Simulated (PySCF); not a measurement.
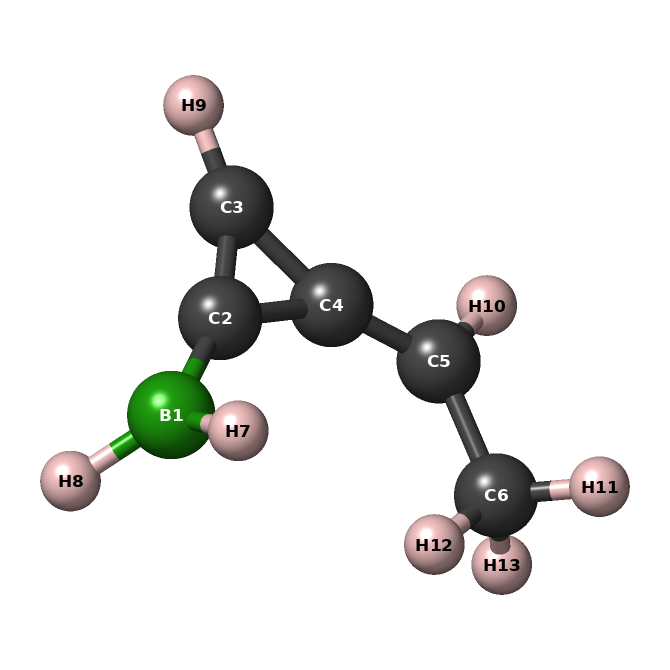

Every bond is drawn as one stick. The geometry was computed by an optimisation with PBE0-D3(BJ)/def2-SVP. No frequency run is at hand to confirm it as a minimum. Computed with PBE0/IGLO-III (PySCF 2.14.0).

List the Mayer bond orders of B1–C2, B1–H7, B1–H8, C2–C3, C2–C4, C3–C4, C3–H9, C4–C5, C5–C6, C5–H10, C6–H11, C6–H12, C6–H13.

```csv
bond,Mayer order,length (Å)
B1–C2,1.04,1.508
B1–H7,0.97,1.208
B1–H8,0.98,1.207
C2–C3,1.63,1.332
C2–C4,0.92,1.490
C3–C4,1.09,1.406
C3–H9,0.95,1.089
C4–C5,1.70,1.331
C5–C6,0.97,1.496
C5–H10,1.01,1.096
C6–H11,0.97,1.104
C6–H12,0.99,1.102
C6–H13,0.97,1.104
```

The PBE0/IGLO-III NMR shielding run behind this (13 atoms in its input) took 38 s on one thread of Arm Neoverse V1, with a peak memory of 1.1 GiB. The host was shared with other jobs.
